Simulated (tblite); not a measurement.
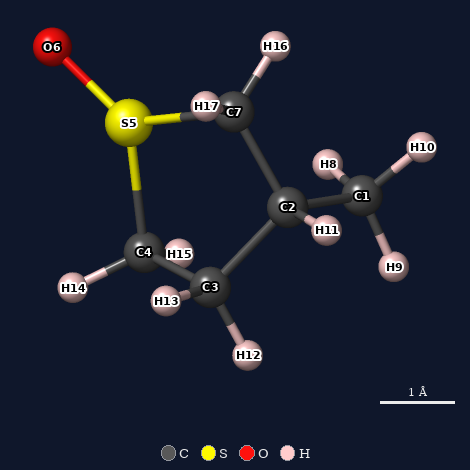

The input geometry (ball-and-stick view, seen at a tilt; atoms are numbered from 1 in the order of the input). Bond lengths as drawn: C–C 1.51 to 1.55 Å, C–H 1.08 to 1.09 Å, C–S 1.85 to 1.86 Å and O–S 1.52 Å.

**Saddle-point search, with input and output: C₅H₁₀OS**

System: C₅H₁₀OS.
Method: GFN2-xTB saddle search (eigenvector following) and harmonic vibrations, gas phase (tblite 0.8.0).

Input file:
```
{"job": {"xc": "GFN2-xTB", "basis": "xTB", "kind": "saddle"}, "charge": 0, "multiplicity": 1}
C     -1.743737     0.104213     0.268640
C     -0.590402     0.028146    -0.727978
C      0.338952    -1.170638    -0.426652
C      1.093910    -0.923720     0.853882
S      1.476690     0.873682     0.609725
O      2.506990     1.757165     1.283008
C      0.244231     1.293487    -0.712497
H     -1.383289     0.365715     1.259251
H     -2.258702    -0.852077     0.324943
H     -2.461227     0.859080    -0.043035
H     -1.001849    -0.114533    -1.732586
H     -0.252536    -2.083578    -0.359523
H      1.051526    -1.275104    -1.246332
H      2.022922    -1.475464     0.940986
H      0.488032    -1.045896     1.751338
H     -0.300817     2.179689    -0.397312
H      0.769306     1.479832    -1.645859
```

The first line tells a small driver script what to run in tblite; the rest is the geometry in Å.

Machine: 1 CPU thread, shared host.

Run as:
```bash
OMP_NUM_THREADS=1 python <driver script> task.json out
```

Log:
```
step      E/eV     max force
  0    -626.07597   0.0595
  1    -626.08383   0.0666
  2    -626.08712   0.1276
  3    -626.08589   0.0447
  4    -626.08742   0.0474
  5    -626.08779   0.0195
  6    -626.08780   0.0000
lowest wavenumbers (cm-1): -1229.5 97.0 177.6 211.4 235.7 341.1
```

Trajectory as extended XYZ (Å, eV, eV/Å), 7 frames, from step=0 to step=6:
```
17
Properties=species:S:1:pos:R:3:forces:R:3 step=0 energy=-626.07597
C    -1.7437    0.1042    0.2686    0.0070   0.0050  -0.0050
C    -0.5904    0.0281   -0.7280    0.0060  -0.0010  -0.0140
C     0.3390   -1.1706   -0.4267   -0.0060  -0.0030  -0.0100
C     1.0939   -0.9237    0.8539   -0.0400   0.0060   0.0390
S     1.4767    0.8737    0.6097   -0.0130   0.0130   0.0210
O     2.5070    1.7572    1.2830   -0.0340  -0.0020   0.0110
C     0.2442    1.2935   -0.7125   -0.0390   0.0090   0.0440
H    -1.3833    0.3657    1.2593    0.0150   0.0070   0.0000
H    -2.2587   -0.8521    0.3249   -0.0040   0.0100   0.0080
H    -2.4612    0.8591   -0.0430    0.0010   0.0120   0.0040
H    -1.0018   -0.1145   -1.7326    0.0020   0.0050  -0.0010
H    -0.2525   -2.0836   -0.3595   -0.0160  -0.0050   0.0140
H     1.0515   -1.2751   -1.2463   -0.0120  -0.0160  -0.0050
H     2.0229   -1.4755    0.9410    0.0430   0.0050  -0.0190
H     0.4880   -1.0459    1.7513    0.0420  -0.0160  -0.0350
H    -0.3008    2.1797   -0.3973    0.0050  -0.0320  -0.0250
H     0.7693    1.4798   -1.6459    0.0410   0.0030  -0.0260
17
Properties=species:S:1:pos:R:3:forces:R:3 step=1 energy=-626.08383
C    -1.7342    0.1169    0.2766    0.0040   0.0020  -0.0020
C    -0.5924    0.0258   -0.7319    0.0000   0.0000  -0.0070
C     0.3347   -1.1751   -0.4310   -0.0030  -0.0040  -0.0050
C     1.1032   -0.9297    0.8430   -0.0140   0.0000   0.0270
S     1.4484    0.8793    0.6278    0.0190   0.0340   0.0360
O     2.4342    1.7782    1.3483   -0.0540  -0.0340  -0.0190
C     0.2477    1.2862   -0.7267   -0.0140   0.0100   0.0180
H    -1.3566    0.3767    1.2616    0.0070   0.0030  -0.0040
H    -2.2608   -0.8325    0.3423    0.0010   0.0090   0.0060
H    -2.4457    0.8805   -0.0278    0.0030   0.0040   0.0030
H    -1.0127   -0.1199   -1.7325    0.0000   0.0030   0.0010
H    -0.2617   -2.0842   -0.3519   -0.0070   0.0000   0.0060
H     1.0371   -1.2893   -1.2581   -0.0090  -0.0080   0.0000
H     2.0465   -1.4629    0.9052    0.0070   0.0120  -0.0100
H     0.5155   -1.0817    1.7476    0.0330  -0.0040  -0.0330
H    -0.2976    2.1811   -0.4393    0.0110  -0.0260  -0.0170
H     0.7945    1.4506   -1.6532    0.0150  -0.0010   0.0000
17
Properties=species:S:1:pos:R:3:forces:R:3 step=2 energy=-626.08712
C    -1.7230    0.1294    0.2865    0.0040  -0.0040   0.0010
C    -0.5948    0.0238   -0.7360   -0.0060   0.0010   0.0010
C     0.3309   -1.1788   -0.4376   -0.0020  -0.0030   0.0010
C     1.1097   -0.9357    0.8318    0.0040  -0.0010   0.0220
S     1.4197    0.8837    0.6459    0.0650   0.0640   0.0520
O     2.3599    1.7955    1.4129   -0.0840  -0.0750  -0.0600
C     0.2521    1.2785   -0.7411    0.0040   0.0160   0.0010
H    -1.3278    0.3970    1.2629   -0.0030  -0.0030  -0.0120
H    -2.2547   -0.8157    0.3698    0.0060   0.0100   0.0010
H    -2.4340    0.8950   -0.0143    0.0010   0.0020   0.0000
H    -1.0255   -0.1243   -1.7317    0.0010   0.0010   0.0050
H    -0.2683   -2.0854   -0.3506   -0.0010   0.0010   0.0020
H     1.0252   -1.2989   -1.2706   -0.0050  -0.0030   0.0030
H     2.0650   -1.4513    0.8730   -0.0220   0.0190  -0.0020
H     0.5372   -1.1155    1.7410    0.0280   0.0070  -0.0330
H    -0.2919    2.1827   -0.4819    0.0200  -0.0290  -0.0090
H     0.8203    1.4199   -1.6600   -0.0100  -0.0030   0.0300
17
Properties=species:S:1:pos:R:3:forces:R:3 step=3 energy=-626.08589
C    -1.7307    0.1223    0.2788    0.0030   0.0010   0.0000
C    -0.5930    0.0252   -0.7336    0.0000   0.0000  -0.0030
C     0.3323   -1.1771   -0.4325   -0.0020  -0.0030  -0.0030
C     1.1077   -0.9322    0.8380   -0.0060  -0.0010   0.0150
S     1.4374    0.8810    0.6353    0.0140   0.0220   0.0230
O     2.4043    1.7843    1.3742   -0.0370  -0.0220  -0.0120
C     0.2494    1.2835   -0.7310   -0.0060   0.0060   0.0080
H    -1.3474    0.3876    1.2602    0.0040   0.0010  -0.0030
H    -2.2582   -0.8258    0.3529    0.0010   0.0060   0.0030
H    -2.4427    0.8852   -0.0264    0.0020   0.0030   0.0030
H    -1.0159   -0.1213   -1.7328   -0.0010   0.0010   0.0010
H    -0.2669   -2.0839   -0.3473   -0.0030   0.0000   0.0030
H     1.0297   -1.2969   -1.2630   -0.0050  -0.0040   0.0000
H     2.0564   -1.4573    0.8891    0.0010   0.0090  -0.0060
H     0.5289   -1.0962    1.7455    0.0200  -0.0030  -0.0200
H    -0.2960    2.1810   -0.4536    0.0070  -0.0150  -0.0110
H     0.8047    1.4407   -1.6539    0.0080  -0.0020   0.0020
17
Properties=species:S:1:pos:R:3:forces:R:3 step=4 energy=-626.08742
C    -1.7248    0.1291    0.2842    0.0020   0.0000   0.0000
C    -0.5945    0.0240   -0.7356   -0.0020   0.0010  -0.0010
C     0.3302   -1.1791   -0.4358   -0.0010  -0.0020  -0.0010
C     1.1119   -0.9349    0.8317   -0.0010   0.0000   0.0100
S     1.4214    0.8837    0.6452    0.0230   0.0230   0.0200
O     2.3620    1.7939    1.4095   -0.0340  -0.0270  -0.0190
C     0.2521    1.2789   -0.7390   -0.0010   0.0060   0.0030
H    -1.3318    0.3952    1.2617    0.0010   0.0000  -0.0030
H    -2.2570   -0.8157    0.3653    0.0020   0.0040   0.0010
H    -2.4347    0.8954   -0.0174    0.0010   0.0010   0.0010
H    -1.0232   -0.1239   -1.7321    0.0000   0.0010   0.0010
H    -0.2704   -2.0846   -0.3458   -0.0010   0.0000   0.0010
H     1.0228   -1.3023   -1.2697   -0.0030  -0.0020   0.0010
H     2.0668   -1.4500    0.8710   -0.0060   0.0080  -0.0030
H     0.5422   -1.1141    1.7419    0.0130   0.0010  -0.0150
H    -0.2920    2.1818   -0.4776    0.0070  -0.0120  -0.0060
H     0.8189    1.4227   -1.6574    0.0000  -0.0020   0.0090
17
Properties=species:S:1:pos:R:3:forces:R:3 step=5 energy=-626.08779
C    -1.7215    0.1336    0.2870    0.0000   0.0000   0.0000
C    -0.5954    0.0232   -0.7367   -0.0010   0.0000   0.0000
C     0.3285   -1.1807   -0.4372    0.0000  -0.0010   0.0000
C     1.1157   -0.9362    0.8273    0.0010  -0.0010   0.0030
S     1.4111    0.8856    0.6517    0.0140   0.0080   0.0040
O     2.3332    1.7997    1.4322   -0.0140  -0.0110  -0.0080
C     0.2539    1.2759   -0.7435    0.0000   0.0030   0.0000
H    -1.3227    0.3988    1.2623   -0.0010   0.0000  -0.0010
H    -2.2575   -0.8086    0.3713    0.0000   0.0010   0.0000
H    -2.4291    0.9031   -0.0122    0.0010   0.0000   0.0000
H    -1.0272   -0.1256   -1.7317    0.0000   0.0000   0.0000
H    -0.2735   -2.0847   -0.3426    0.0010   0.0010   0.0000
H     1.0170   -1.3074   -1.2740   -0.0010   0.0000   0.0010
H     2.0749   -1.4442    0.8576   -0.0050   0.0040   0.0000
H     0.5536   -1.1256    1.7396    0.0040   0.0010  -0.0050
H    -0.2891    2.1818   -0.4924    0.0030  -0.0030  -0.0010
H     0.8282    1.4113   -1.6586   -0.0020  -0.0010   0.0050
17
Properties=species:S:1:pos:R:3:forces:R:3 step=6 energy=-626.08780
C    -1.7217    0.1339    0.2867    0.0000   0.0000   0.0000
C    -0.5954    0.0232   -0.7366    0.0000   0.0000   0.0000
C     0.3282   -1.1808   -0.4369    0.0000   0.0000   0.0000
C     1.1165   -0.9361    0.8269    0.0000   0.0000   0.0000
S     1.4106    0.8857    0.6521    0.0000   0.0000   0.0000
O     2.3315    1.7997    1.4333    0.0000   0.0000   0.0000
C     0.2541    1.2757   -0.7435    0.0000   0.0000   0.0000
H    -1.3231    0.3985    1.2623    0.0000   0.0000   0.0000
H    -2.2582   -0.8081    0.3707    0.0000   0.0000   0.0000
H    -2.4288    0.9038   -0.0124    0.0000   0.0000   0.0000
H    -1.0271   -0.1256   -1.7316    0.0000   0.0000   0.0000
H    -0.2741   -2.0845   -0.3414    0.0000   0.0000   0.0000
H     1.0160   -1.3084   -1.2741    0.0000   0.0000   0.0000
H     2.0758   -1.4435    0.8560    0.0000   0.0000   0.0000
H     0.5556   -1.1261    1.7396    0.0000   0.0000   0.0000
H    -0.2886    2.1818   -0.4928    0.0000   0.0000   0.0000
H     0.8286    1.4107   -1.6583    0.0000   0.0000   0.0000
```

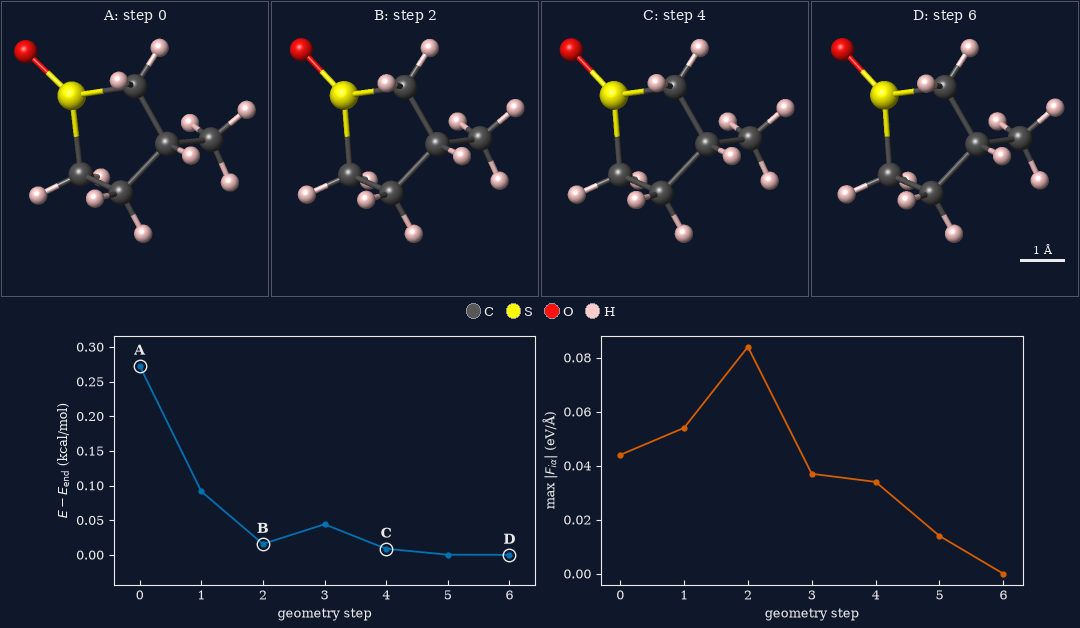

Frames of the saddle-point search (ball-and-stick view, seen at a tilt) above the curves, on which the letters mark them (steps are counted from 0).

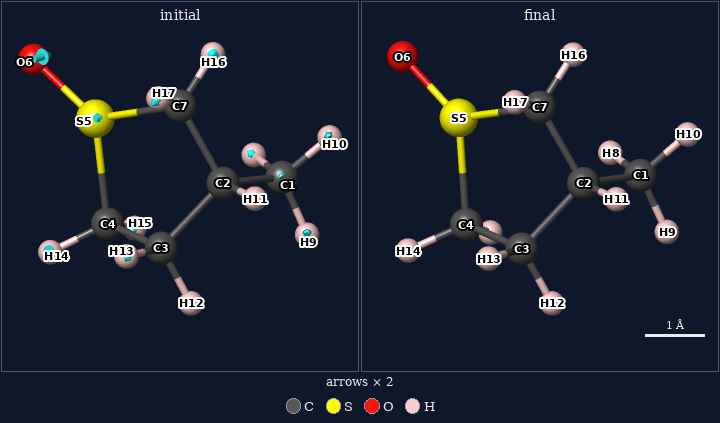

Before (left) and after (right) the saddle-point search, at one scale (ball-and-stick view, seen at a tilt). The teal arrows give the displacements, magnified 2 times. O6 moves most after the best rigid fit: 0.24 Å. By element the largest moves are O 0.24 Å, H 0.11 Å, S 0.08 Å, C 0.04 Å. The energy falls by 0.27 kcal/mol in 6 geometry steps. The largest force component goes from 0.044 to under 0.0001 eV/Å. (Atoms are counted from 1 in the order of the input.)

Summary:

```tsv
quantity	value
outcome	converged
total energy	−626.0878 eV
point group	C1
wall time	3.3 s
peak memory	0.2 GiB
```

Hardware used: one thread of Intel Xeon Platinum 8488C. The machine was shared with other jobs.
